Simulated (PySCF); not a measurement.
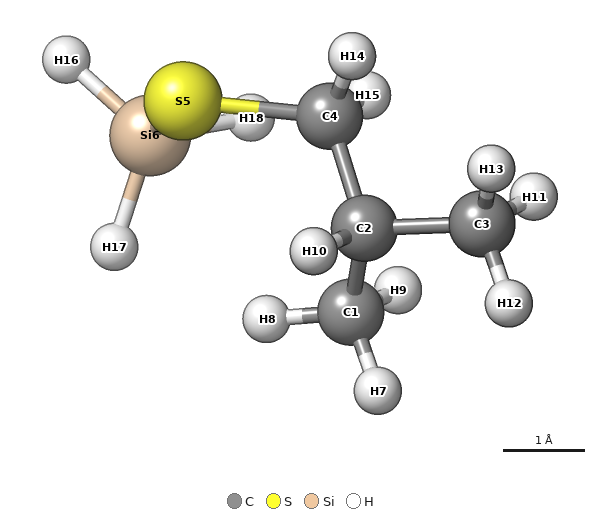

Figure 1. The structure as given in the input (ball-and-stick view, seen at a tilt; atoms are numbered from 1 in the order of the input). Bond lengths as drawn: C–C 1.52 to 1.53 Å, C–H 1.09 to 1.10 Å, C–S 1.83 Å, H–Si 1.45 to 1.46 Å and S–Si 2.14 Å.

Run report: C$_{4}$H$_{12}$SSi, NMR shielding calculation

- system: C$_{4}$H$_{12}$SSi, SMILES CC(C)CS[SiH3]
- method: GIAO KT3/pcSseg-1 NMR shielding, non-relativistic, gas phase (PySCF 2.14.0)

The run did not end well. The geometry comes from this level: GFN2-xTB.

Output
```
final grid: 132968 points
cycle   1  E = -854.9502653211  dE =  1.792e-01  |g| = 5.245e-01  |ddm| = 3.665e+00
cycle   2  E = -854.8638025014  dE =  8.646e-02  |g| = 7.585e-01  |ddm| = 1.498e+00
cycle   3  E = -855.0287950489  dE = -1.650e-01  |g| = 9.248e-02  |ddm| = 9.787e-01
cycle   4  E = -855.0309269321  dE = -2.132e-03  |g| = 3.815e-02  |ddm| = 1.786e-01
cycle   5  E = -855.0313159816  dE = -3.890e-04  |g| = 7.837e-03  |ddm| = 4.668e-02
cycle   6  E = -855.0313302693  dE = -1.429e-05  |g| = 2.858e-03  |ddm| = 9.890e-03
cycle   7  E = -855.0313323036  dE = -2.034e-06  |g| = 5.132e-04  |ddm| = 2.891e-03
cycle   8  E = -855.0313323702  dE = -6.660e-08  |g| = 1.547e-04  |ddm| = 9.323e-04
SCF not converged, last energy = -855.0313323702
```

This output came from the following input.

Input
```
{"job": {"kind": "nmr", "xc": "KT3", "basis": "pcSseg-1", "pop": true, "scf": {"max_cycle": 8}}, "charge": 0, "multiplicity": 1}
C     -0.517047     1.269561    -0.748016
C     -1.040522    -0.003926    -0.092529
C     -2.257186    -0.531780    -0.852746
C      0.027642    -1.091993    -0.040187
S      1.346843    -0.769393     1.190321
Si     2.898204     0.209359     0.084075
H     -1.302752     2.020228    -0.793641
H      0.313292     1.682521    -0.180229
H     -0.177548     1.066431    -1.762338
H     -1.339804     0.226085     0.935537
H     -1.975940    -0.824916    -1.862429
H     -3.023308     0.237211    -0.918132
H     -2.681812    -1.396566    -0.348363
H     -0.414795    -2.034152     0.283626
H      0.491821    -1.236311    -1.015230
H      4.137519    -0.321066     0.626007
H      2.808348     1.654307     0.267355
H      2.698285    -0.149282    -1.314256
```

The first line tells a small driver script what to run in PySCF; the rest is the geometry in Å.

Run as:
```bash
OMP_NUM_THREADS=1 python <driver script> task.json out
```

Outcome

- outcome: not converged
- total energy: −855.031332 hartree
- HOMO: −5.63 eV
- LUMO: −0.55 eV
- dipole moment: 1.63 D
- hardware: 1 CPU thread, shared host
- wall time: 17 s
- peak memory: 0.49 GiB

Some settings of this run were drawn to be unusual or wrong. The run did not converge. At least one of its steps failed, so the values that rest on that step are not results.

Hardware used: one thread of Arm Neoverse V1. The machine was shared with other jobs.
